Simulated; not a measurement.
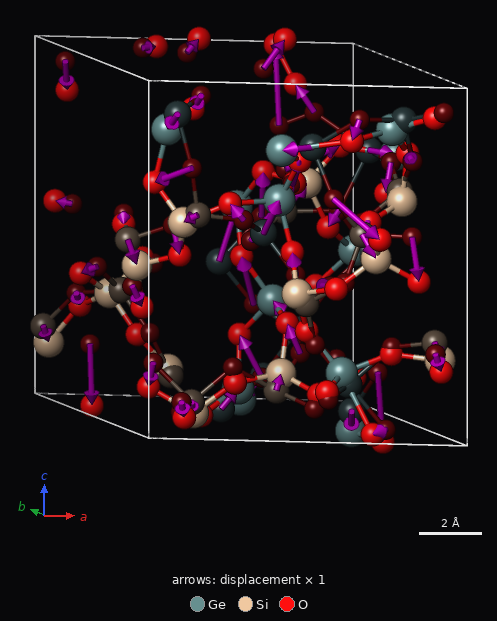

This is a relaxation of an amorphous cell of composition Ge$_{12}$Si$_{12}$O$_{48}$. The starting structure is drawn faded, the final one solid; purple arrows show the displacements, at their true length.

The picture is a ball-and-stick view of the cell of the calculation, reduced to other axes (origin shifted), seen slightly off an axis. Lengths and directions refer to the drawn axes.

All numbers below come from DFT, PBEsol, PAW, plane waves. Settings: plane-wave cutoff 420 eV; k-point mesh 1 × 1 × 1; no spin polarisation; atoms relaxed in a fixed cell; force threshold 0.03 eV/Å; at most 80 steps.

What happened in the run?

The atom that moves furthest is an O atom (2.66 Å along [1 −1 2]). Largest moves by element: O 2.66 Å, Ge 1.89 Å, Si 1.35 Å. The cell stays as it was. Some distances before and after: O–O 1.479 → 4.738 Å, Ge–O 4.897 → 2.347 Å, Ge–O 1.832 → 4.325 Å, Ge–O 4.095 → 1.792 Å. New near contacts form: Ge–O (2.63 → 1.85 Å), Ge–O (2.67 → 1.95 Å), Ge–O (2.69 → 1.84 Å), Ge–O (2.93 → 1.85 Å). Near contacts open: Ge–O (1.79 → 4.03 Å), Ge–O (1.82 → 3.38 Å), Ge–O (1.83 → 4.33 Å), Ge–O (2.19 → 3.23 Å). Bond angles that change, for instance: O–Ge–O 168.7° → 110.8°, O–Ge–O 87.1° → 141.0°, Ge–O–Si 108.0° → 160.6°. After 61 geometry steps the energy has fallen by 208 meV per atom. The largest force component goes from 3.4 to 0.023 eV/Å. Cost: 72 s on 1 × NVIDIA GB300 Max-Q with 8 threads of Arm Neoverse-V2, peak memory 1.9 GiB.
